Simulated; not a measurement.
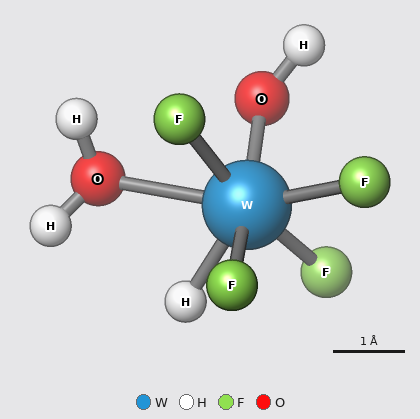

Fig. 1: The starting structure (ball-and-stick view, seen at a tilt). Sticks mark near contacts.

**Run report: WH$_{4}$O$_{2}$F$_{4}$, molecular dynamics (part 1 of 3)**

WH$_{4}$O$_{2}$F$_{4}$, computed with RKS revPBE/def2-SVP.

It belongs to a series of runs on one base structure; here: dynamics from the highest image of the converged band.

Input file
```yaml
crystal:
  periodic: [false, false, false]
  atoms:
    - { symbol: W, position_ang: [-0.047078, 0.121414, 0.027036] }
    - { symbol: H, position_ang: [-0.236355, -0.386738, 1.651241] }
    - { symbol: F, position_ang: [1.761036, 0.200881, -0.644363] }
    - { symbol: O, position_ang: [-0.121811, 1.98419, -0.389588] }
    - { symbol: H, position_ang: [-0.171319, 2.35212, -1.291467] }
    - { symbol: F, position_ang: [-1.897877, 0.252565, 0.465287] }
    - { symbol: F, position_ang: [0.358846, -1.741637, 0.043803] }
    - { symbol: F, position_ang: [-0.779352, -0.347931, -1.654277] }
    - { symbol: O, position_ang: [1.259086, 1.192741, 1.655825] }
    - { symbol: H, position_ang: [2.044593, 1.520215, 1.165572] }
    - { symbol: H, position_ang: [1.602429, 0.595482, 2.34933] }
basis:
  gaussian: { orbitals: def2-SVP }
hamiltonian:
  xc: revpbe
md:
  timestep: 0.5
  n_steps: 200
  ensemble: nve
  temperature: 100.0
  initial_velocities: maxwell_boltzmann
  seed: 4843
```

Command:
```bash
dft run input.yaml --threads 4 --pin off --max-ram 5120MiB --backend cpu --events-out ev --progress --plain --runs-dir out
```

The program's output
```
Engine: dft, x86_64-unknown-linux-gnu
Functional definition: revPBE
  parameter kappa = 1.245
  parameter beta = 0.06672455060314922
  exchange = pbe_x(kappa = kappa, mu = beta*pi^2/3)
  correlation = pbe_c(beta = beta)
1417 factors; their error is unknown
mean field evaluation 1: about -16825.9892 eV, gradient 9.9e1 eV
mean field evaluation 2: about -16581.3563 eV, gradient 3.2e2 eV
mean field evaluation 4: about -16841.6151 eV, gradient 3.1e1 eV
mean field evaluation 8: about -16843.3219 eV, gradient 1.3e0 eV
mean field evaluation 16: about -16843.2504 eV, gradient 3.0e-2 eV
mean field -16843.25044241 eV, -618.9780369933 hartree, gradient 1.6e-5 eV, S^2 0.000000; 0 other end points of the search recorded, 0 dependent functions left out
the calculation of the forces begins
reference -16843.25053368 eV, -618.9780403474 hartree; 35, 35 occupied and 101, 101 virtual orbitals, 1417 factors
md step     0: t =     0.00 fs  T =   100.0 K  F+E_penalty+E_count = -16843.25044241 eV  E_kin = 0.116334 eV  conserved = -16843.13410841 eV  (35 SCF iters)
these checks for a lower state are left out or cut short: starts, cluster_reference, orbital_swaps, neighbouring_geometries, increment
1417 factors; their error is unknown
mean field -16843.24943389 eV, -618.9779999309 hartree, gradient 1.5e-5 eV, S^2 0.000000; 0 other end points of the search recorded, 0 dependent functions left out
the calculation of the forces begins
reference -16843.24952516 eV, -618.9780032850 hartree; 35, 35 occupied and 101, 101 virtual orbitals, 1417 factors
md step     1: t =     0.50 fs  T =    99.2 K  F+E_penalty+E_count = -16843.24943389 eV  E_kin = 0.115350 eV  conserved = -16843.13408412 eV  (34 SCF iters)
[... from here on the SCF iterations and repeated set-up lines of each step are left out, up to the last step ...]
md step     2: t =     1.00 fs  T =    96.5 K  F+E_penalty+E_count = -16843.24625766 eV  E_kin = 0.112243 eV  conserved = -16843.13401465 eV  (34 SCF iters)
md step     3: t =     1.50 fs  T =    92.9 K  F+E_penalty+E_count = -16843.24199637 eV  E_kin = 0.108064 eV  conserved = -16843.13393275 eV  (34 SCF iters)
md step     4: t =     2.00 fs  T =    89.5 K  F+E_penalty+E_count = -16843.23793573 eV  E_kin = 0.104064 eV  conserved = -16843.13387207 eV  (34 SCF iters)
md step     5: t =     2.50 fs  T =    87.0 K  F+E_penalty+E_count = -16843.23503291 eV  E_kin = 0.101178 eV  conserved = -16843.13385513 eV  (34 SCF iters)
md step     6: t =     3.00 fs  T =    85.7 K  F+E_penalty+E_count = -16843.23355955 eV  E_kin = 0.099674 eV  conserved = -16843.13388569 eV  (34 SCF iters)
md step     7: t =     3.50 fs  T =    85.2 K  F+E_penalty+E_count = -16843.23304162 eV  E_kin = 0.099093 eV  conserved = -16843.13394813 eV  (34 SCF iters)
md step     8: t =     4.00 fs  T =    84.7 K  F+E_penalty+E_count = -16843.23250416 eV  E_kin = 0.098490 eV  conserved = -16843.13401422 eV  (34 SCF iters)
md step     9: t =     4.50 fs  T =    83.3 K  F+E_penalty+E_count = -16843.23092168 eV  E_kin = 0.096869 eV  conserved = -16843.13405232 eV  (34 SCF iters)
md step    10: t =     5.00 fs  T =    80.5 K  F+E_penalty+E_count = -16843.22771023 eV  E_kin = 0.093669 eV  conserved = -16843.13404138 eV  (34 SCF iters)
md step    11: t =     5.50 fs  T =    76.6 K  F+E_penalty+E_count = -16843.22305454 eV  E_kin = 0.089073 eV  conserved = -16843.13398134 eV  (34 SCF iters)
md step    12: t =     6.00 fs  T =    72.2 K  F+E_penalty+E_count = -16843.21789966 eV  E_kin = 0.084002 eV  conserved = -16843.13389723 eV  (34 SCF iters)
md step    13: t =     6.50 fs  T =    68.5 K  F+E_penalty+E_count = -16843.21355248 eV  E_kin = 0.079722 eV  conserved = -16843.13383062 eV  (34 SCF iters)
md step    14: t =     7.00 fs  T =    66.4 K  F+E_penalty+E_count = -16843.21104101 eV  E_kin = 0.077223 eV  conserved = -16843.13381754 eV  (34 SCF iters)
md step    15: t =     7.50 fs  T =    65.9 K  F+E_penalty+E_count = -16843.21056415 eV  E_kin = 0.076698 eV  conserved = -16843.13386659 eV  (34 SCF iters)
md step    16: t =     8.00 fs  T =    66.5 K  F+E_penalty+E_count = -16843.21136133 eV  E_kin = 0.077409 eV  conserved = -16843.13395272 eV  (34 SCF iters)
md step    17: t =     8.50 fs  T =    67.1 K  F+E_penalty+E_count = -16843.21209384 eV  E_kin = 0.078062 eV  conserved = -16843.13403196 eV  (34 SCF iters)
md step    18: t =     9.00 fs  T =    66.6 K  F+E_penalty+E_count = -16843.21151621 eV  E_kin = 0.077449 eV  conserved = -16843.13406745 eV  (34 SCF iters)
md step    19: t =     9.50 fs  T =    64.5 K  F+E_penalty+E_count = -16843.20905674 eV  E_kin = 0.075012 eV  conserved = -16843.13404510 eV  (34 SCF iters)
md step    20: t =    10.00 fs  T =    61.1 K  F+E_penalty+E_count = -16843.20503424 eV  E_kin = 0.071055 eV  conserved = -16843.13397935 eV  (36 SCF iters)
md step    21: t =    10.50 fs  T =    57.2 K  F+E_penalty+E_count = -16843.20044804 eV  E_kin = 0.066546 eV  conserved = -16843.13390163 eV  (34 SCF iters)
md step    22: t =    11.00 fs  T =    53.9 K  F+E_penalty+E_count = -16843.19649376 eV  E_kin = 0.062648 eV  conserved = -16843.13384579 eV  (34 SCF iters)
md step    23: t =    11.50 fs  T =    51.7 K  F+E_penalty+E_count = -16843.19403637 eV  E_kin = 0.060202 eV  conserved = -16843.13383411 eV  (34 SCF iters)
md step    24: t =    12.00 fs  T =    51.1 K  F+E_penalty+E_count = -16843.19325887 eV  E_kin = 0.059389 eV  conserved = -16843.13386964 eV  (34 SCF iters)
md step    25: t =    12.50 fs  T =    51.3 K  F+E_penalty+E_count = -16843.19361517 eV  E_kin = 0.059680 eV  conserved = -16843.13393516 eV  (34 SCF iters)
md step    26: t =    13.00 fs  T =    51.7 K  F+E_penalty+E_count = -16843.19410000 eV  E_kin = 0.060100 eV  conserved = -16843.13399989 eV  (35 SCF iters)
md step    27: t =    13.50 fs  T =    51.3 K  F+E_penalty+E_count = -16843.19373052 eV  E_kin = 0.059699 eV  conserved = -16843.13403140 eV  (35 SCF iters)
md step    28: t =    14.00 fs  T =    49.9 K  F+E_penalty+E_count = -16843.19204871 eV  E_kin = 0.058039 eV  conserved = -16843.13401004 eV  (35 SCF iters)
md step    29: t =    14.50 fs  T =    47.7 K  F+E_penalty+E_count = -16843.18941738 eV  E_kin = 0.055477 eV  conserved = -16843.13394083 eV  (35 SCF iters)
md step    30: t =    15.00 fs  T =    45.6 K  F+E_penalty+E_count = -16843.18692909 eV  E_kin = 0.053073 eV  conserved = -16843.13385568 eV  (34 SCF iters)
md step    31: t =    15.50 fs  T =    44.8 K  F+E_penalty+E_count = -16843.18590626 eV  E_kin = 0.052107 eV  conserved = -16843.13379975 eV  (34 SCF iters)
md step    32: t =    16.00 fs  T =    45.9 K  F+E_penalty+E_count = -16843.18720933 eV  E_kin = 0.053403 eV  conserved = -16843.13380593 eV  (34 SCF iters)
md step    33: t =    16.50 fs  T =    48.9 K  F+E_penalty+E_count = -16843.19074014 eV  E_kin = 0.056867 eV  conserved = -16843.13387314 eV  (34 SCF iters)
md step    34: t =    17.00 fs  T =    52.9 K  F+E_penalty+E_count = -16843.19545884 eV  E_kin = 0.061492 eV  conserved = -16843.13396649 eV  (34 SCF iters)
md step    35: t =    17.50 fs  T =    56.6 K  F+E_penalty+E_count = -16843.19991661 eV  E_kin = 0.065878 eV  conserved = -16843.13403866 eV  (34 SCF iters)
md step    36: t =    18.00 fs  T =    59.2 K  F+E_penalty+E_count = -16843.20298351 eV  E_kin = 0.068927 eV  conserved = -16843.13405661 eV  (34 SCF iters)
md step    37: t =    18.50 fs  T =    60.5 K  F+E_penalty+E_count = -16843.20436155 eV  E_kin = 0.070344 eV  conserved = -16843.13401720 eV  (34 SCF iters)
md step    38: t =    19.00 fs  T =    60.8 K  F+E_penalty+E_count = -16843.20464339 eV  E_kin = 0.070699 eV  conserved = -16843.13394442 eV  (34 SCF iters)
md step    39: t =    19.50 fs  T =    61.1 K  F+E_penalty+E_count = -16843.20494821 eV  E_kin = 0.071073 eV  conserved = -16843.13387509 eV  (34 SCF iters)
md step    40: t =    20.00 fs  T =    62.3 K  F+E_penalty+E_count = -16843.20635300 eV  E_kin = 0.072512 eV  conserved = -16843.13384106 eV  (34 SCF iters)
md step    41: t =    20.50 fs  T =    64.9 K  F+E_penalty+E_count = -16843.20939035 eV  E_kin = 0.075533 eV  conserved = -16843.13385713 eV  (35 SCF iters)
md step    42: t =    21.00 fs  T =    68.7 K  F+E_penalty+E_count = -16843.21381262 eV  E_kin = 0.079896 eV  conserved = -16843.13391634 eV  (36 SCF iters)
md step    43: t =    21.50 fs  T =    72.8 K  F+E_penalty+E_count = -16843.21869745 eV  E_kin = 0.084704 eV  conserved = -16843.13399386 eV  (34 SCF iters)
md step    44: t =    22.00 fs  T =    76.3 K  F+E_penalty+E_count = -16843.22283610 eV  E_kin = 0.088779 eV  conserved = -16843.13405699 eV  (34 SCF iters)
md step    45: t =    22.50 fs  T =    78.4 K  F+E_penalty+E_count = -16843.22524778 eV  E_kin = 0.091170 eV  conserved = -16843.13407751 eV  (34 SCF iters)
md step    46: t =    23.00 fs  T =    78.7 K  F+E_penalty+E_count = -16843.22561898 eV  E_kin = 0.091575 eV  conserved = -16843.13404397 eV  (34 SCF iters)
md step    47: t =    23.50 fs  T =    77.8 K  F+E_penalty+E_count = -16843.22447461 eV  E_kin = 0.090505 eV  conserved = -16843.13396956 eV  (34 SCF iters)
md step    48: t =    24.00 fs  T =    76.6 K  F+E_penalty+E_count = -16843.22296735 eV  E_kin = 0.089078 eV  conserved = -16843.13388922 eV  (34 SCF iters)
md step    49: t =    24.50 fs  T =    76.1 K  F+E_penalty+E_count = -16843.22233581 eV  E_kin = 0.088492 eV  conserved = -16843.13384336 eV  (34 SCF iters)
md step    50: t =    25.00 fs  T =    76.9 K  F+E_penalty+E_count = -16843.22328151 eV  E_kin = 0.089426 eV  conserved = -16843.13385559 eV  (34 SCF iters)
md step    51: t =    25.50 fs  T =    78.8 K  F+E_penalty+E_count = -16843.22560930 eV  E_kin = 0.091691 eV  conserved = -16843.13391856 eV  (34 SCF iters)
md step    52: t =    26.00 fs  T =    81.1 K  F+E_penalty+E_count = -16843.22834949 eV  E_kin = 0.094353 eV  conserved = -16843.13399638 eV  (34 SCF iters)
md step    53: t =    26.50 fs  T =    82.7 K  F+E_penalty+E_count = -16843.23029806 eV  E_kin = 0.096251 eV  conserved = -16843.13404753 eV  (34 SCF iters)
md step    54: t =    27.00 fs  T =    83.0 K  F+E_penalty+E_count = -16843.23065127 eV  E_kin = 0.096604 eV  conserved = -16843.13404730 eV  (34 SCF iters)
md step    55: t =    27.50 fs  T =    82.0 K  F+E_penalty+E_count = -16843.22939309 eV  E_kin = 0.095395 eV  conserved = -16843.13399825 eV  (34 SCF iters)
md step    56: t =    28.00 fs  T =    80.2 K  F+E_penalty+E_count = -16843.22726796 eV  E_kin = 0.093342 eV  conserved = -16843.13392551 eV  (34 SCF iters)
md step    57: t =    28.50 fs  T =    78.7 K  F+E_penalty+E_count = -16843.22539860 eV  E_kin = 0.091536 eV  conserved = -16843.13386253 eV  (34 SCF iters)
md step    58: t =    29.00 fs  T =    78.2 K  F+E_penalty+E_count = -16843.22475991 eV  E_kin = 0.090922 eV  conserved = -16843.13383759 eV  (34 SCF iters)
md step    59: t =    29.50 fs  T =    79.0 K  F+E_penalty+E_count = -16843.22574140 eV  E_kin = 0.091880 eV  conserved = -16843.13386144 eV  (33 SCF iters)
md step    60: t =    30.00 fs  T =    80.8 K  F+E_penalty+E_count = -16843.22797589 eV  E_kin = 0.094051 eV  conserved = -16843.13392464 eV  (34 SCF iters)
md step    61: t =    30.50 fs  T =    82.9 K  F+E_penalty+E_count = -16843.23048704 eV  E_kin = 0.096485 eV  conserved = -16843.13400155 eV  (33 SCF iters)
md step    62: t =    31.00 fs  T =    84.3 K  F+E_penalty+E_count = -16843.23209198 eV  E_kin = 0.098032 eV  conserved = -16843.13405999 eV  (34 SCF iters)
md step    63: t =    31.50 fs  T =    84.1 K  F+E_penalty+E_count = -16843.23190550 eV  E_kin = 0.097832 eV  conserved = -16843.13407346 eV  (34 SCF iters)
md step    64: t =    32.00 fs  T =    82.3 K  F+E_penalty+E_count = -16843.22974878 eV  E_kin = 0.095715 eV  conserved = -16843.13403341 eV  (35 SCF iters)
md step    65: t =    32.50 fs  T =    79.4 K  F+E_penalty+E_count = -16843.22627260 eV  E_kin = 0.092317 eV  conserved = -16843.13395584 eV  (34 SCF iters)
md step    66: t =    33.00 fs  T =    76.3 K  F+E_penalty+E_count = -16843.22269316 eV  E_kin = 0.088814 eV  conserved = -16843.13387872 eV  (34 SCF iters)
md step    67: t =    33.50 fs  T =    74.2 K  F+E_penalty+E_count = -16843.22020711 eV  E_kin = 0.086365 eV  conserved = -16843.13384259 eV  (34 SCF iters)
md step    68: t =    34.00 fs  T =    73.5 K  F+E_penalty+E_count = -16843.21936911 eV  E_kin = 0.085501 eV  conserved = -16843.13386768 eV  (34 SCF iters)
md step    69: t =    34.50 fs  T =    73.8 K  F+E_penalty+E_count = -16843.21978809 eV  E_kin = 0.085848 eV  conserved = -16843.13393993 eV  (34 SCF iters)
md step    70: t =    35.00 fs  T =    74.2 K  F+E_penalty+E_count = -16843.22034649 eV  E_kin = 0.086328 eV  conserved = -16843.13401830 eV  (34 SCF iters)
md step    71: t =    35.50 fs  T =    73.7 K  F+E_penalty+E_count = -16843.21982482 eV  E_kin = 0.085765 eV  conserved = -16843.13405988 eV  (34 SCF iters)
md step    72: t =    36.00 fs  T =    71.8 K  F+E_penalty+E_count = -16843.21756458 eV  E_kin = 0.083522 eV  conserved = -16843.13404285 eV  (34 SCF iters)
md step    73: t =    36.50 fs  T =    68.6 K  F+E_penalty+E_count = -16843.21381258 eV  E_kin = 0.079837 eV  conserved = -16843.13397562 eV  (34 SCF iters)
md step    74: t =    37.00 fs  T =    65.1 K  F+E_penalty+E_count = -16843.20959910 eV  E_kin = 0.075709 eV  conserved = -16843.13388974 eV  (34 SCF iters)
md step    75: t =    37.50 fs  T =    62.3 K  F+E_penalty+E_count = -16843.20625376 eV  E_kin = 0.072431 eV  conserved = -16843.13382319 eV  (34 SCF iters)
md step    76: t =    38.00 fs  T =    61.0 K  F+E_penalty+E_count = -16843.20481422 eV  E_kin = 0.071011 eV  conserved = -16843.13380327 eV  (35 SCF iters)
md step    77: t =    38.50 fs  T =    61.7 K  F+E_penalty+E_count = -16843.20559620 eV  E_kin = 0.071760 eV  conserved = -16843.13383597 eV  (35 SCF iters)
md step    78: t =    39.00 fs  T =    63.8 K  F+E_penalty+E_count = -16843.20809425 eV  E_kin = 0.074189 eV  conserved = -16843.13390503 eV  (35 SCF iters)
md step    79: t =    39.50 fs  T =    66.4 K  F+E_penalty+E_count = -16843.21123202 eV  E_kin = 0.077252 eV  conserved = -16843.13397969 eV  (34 SCF iters)
md step    80: t =    40.00 fs  T =    68.6 K  F+E_penalty+E_count = -16843.21384281 eV  E_kin = 0.079816 eV  conserved = -16843.13402722 eV  (34 SCF iters)
md step    81: t =    40.50 fs  T =    69.8 K  F+E_penalty+E_count = -16843.21518110 eV  E_kin = 0.081155 eV  conserved = -16843.13402634 eV  (34 SCF iters)
md step    82: t =    41.00 fs  T =    69.9 K  F+E_penalty+E_count = -16843.21525209 eV  E_kin = 0.081275 eV  conserved = -16843.13397756 eV  (34 SCF iters)
md step    83: t =    41.50 fs  T =    69.5 K  F+E_penalty+E_count = -16843.21479928 eV  E_kin = 0.080894 eV  conserved = -16843.13390557 eV  (34 SCF iters)
md step    84: t =    42.00 fs  T =    69.7 K  F+E_penalty+E_count = -16843.21491910 eV  E_kin = 0.081070 eV  conserved = -16843.13384955 eV  (34 SCF iters)
md step    85: t =    42.50 fs  T =    71.0 K  F+E_penalty+E_count = -16843.21646069 eV  E_kin = 0.082618 eV  conserved = -16843.13384250 eV  (35 SCF iters)
md step    86: t =    43.00 fs  T =    73.6 K  F+E_penalty+E_count = -16843.21952606 eV  E_kin = 0.085635 eV  conserved = -16843.13389098 eV  (34 SCF iters)
md step    87: t =    43.50 fs  T =    76.8 K  F+E_penalty+E_count = -16843.22337242 eV  E_kin = 0.089402 eV  conserved = -16843.13397036 eV  (33 SCF iters)
md step    88: t =    44.00 fs  T =    79.7 K  F+E_penalty+E_count = -16843.22678995 eV  E_kin = 0.092751 eV  conserved = -16843.13403857 eV  (33 SCF iters)
md step    89: t =    44.50 fs  T =    81.4 K  F+E_penalty+E_count = -16843.22873905 eV  E_kin = 0.094678 eV  conserved = -16843.13406092 eV  (34 SCF iters)
md step    90: t =    45.00 fs  T =    81.5 K  F+E_penalty+E_count = -16843.22888420 eV  E_kin = 0.094857 eV  conserved = -16843.13402717 eV  (34 SCF iters)
md step    91: t =    45.50 fs  T =    80.6 K  F+E_penalty+E_count = -16843.22775626 eV  E_kin = 0.093802 eV  conserved = -16843.13395412 eV  (34 SCF iters)
md step    92: t =    46.00 fs  T =    79.6 K  F+E_penalty+E_count = -16843.22649714 eV  E_kin = 0.092622 eV  conserved = -16843.13387497 eV  (33 SCF iters)
md step    93: t =    46.50 fs  T =    79.5 K  F+E_penalty+E_count = -16843.22634424 eV  E_kin = 0.092520 eV  conserved = -16843.13382383 eV  (34 SCF iters)
md step    94: t =    47.00 fs  T =    81.0 K  F+E_penalty+E_count = -16843.22810148 eV  E_kin = 0.094281 eV  conserved = -16843.13382076 eV  (34 SCF iters)
md step    95: t =    47.50 fs  T =    84.2 K  F+E_penalty+E_count = -16843.23182192 eV  E_kin = 0.097957 eV  conserved = -16843.13386526 eV  (33 SCF iters)
md step    96: t =    48.00 fs  T =    88.4 K  F+E_penalty+E_count = -16843.23681336 eV  E_kin = 0.102876 eV  conserved = -16843.13393772 eV  (34 SCF iters)
md step    97: t =    48.50 fs  T =    92.8 K  F+E_penalty+E_count = -16843.24194539 eV  E_kin = 0.107938 eV  conserved = -16843.13400782 eV  (34 SCF iters)
md step    98: t =    49.00 fs  T =    96.3 K  F+E_penalty+E_count = -16843.24612762 eV  E_kin = 0.112081 eV  conserved = -16843.13404612 eV  (34 SCF iters)
md step    99: t =    49.50 fs  T =    98.6 K  F+E_penalty+E_count = -16843.24877320 eV  E_kin = 0.114738 eV  conserved = -16843.13403549 eV  (34 SCF iters)
md step   100: t =    50.00 fs  T =    99.8 K  F+E_penalty+E_count = -16843.25006143 eV  E_kin = 0.116082 eV  conserved = -16843.13397969 eV  (33 SCF iters)
md step   101: t =    50.50 fs  T =   100.5 K  F+E_penalty+E_count = -16843.25086668 eV  E_kin = 0.116961 eV  conserved = -16843.13390574 eV  (34 SCF iters)
md step   102: t =    51.00 fs  T =   101.8 K  F+E_penalty+E_count = -16843.25233766 eV  E_kin = 0.118485 eV  conserved = -16843.13385235 eV  (34 SCF iters)
md step   103: t =    51.50 fs  T =   104.4 K  F+E_penalty+E_count = -16843.25529702 eV  E_kin = 0.121447 eV  conserved = -16843.13385031 eV  (34 SCF iters)
md step   104: t =    52.00 fs  T =   108.2 K  F+E_penalty+E_count = -16843.25976703 eV  E_kin = 0.125862 eV  conserved = -16843.13390491 eV  (34 SCF iters)
md step   105: t =    52.50 fs  T =   112.5 K  F+E_penalty+E_count = -16843.26489879 eV  E_kin = 0.130909 eV  conserved = -16843.13398969 eV  (34 SCF iters)
md step   106: t =    53.00 fs  T =   116.3 K  F+E_penalty+E_count = -16843.26937010 eV  E_kin = 0.135307 eV  conserved = -16843.13406321 eV  (36 SCF iters)
md step   107: t =    53.50 fs  T =   118.6 K  F+E_penalty+E_count = -16843.27202474 eV  E_kin = 0.137934 eV  conserved = -16843.13409103 eV  (35 SCF iters)
```

The revPBE/def2-SVP dynamics run behind this (11 atoms in its input) took 2.2 min of wall time on 4 threads of AMD EPYC 9R45 (Zen 5), with a peak memory of 0.22 GiB. The host was shared, and the program was a development build.
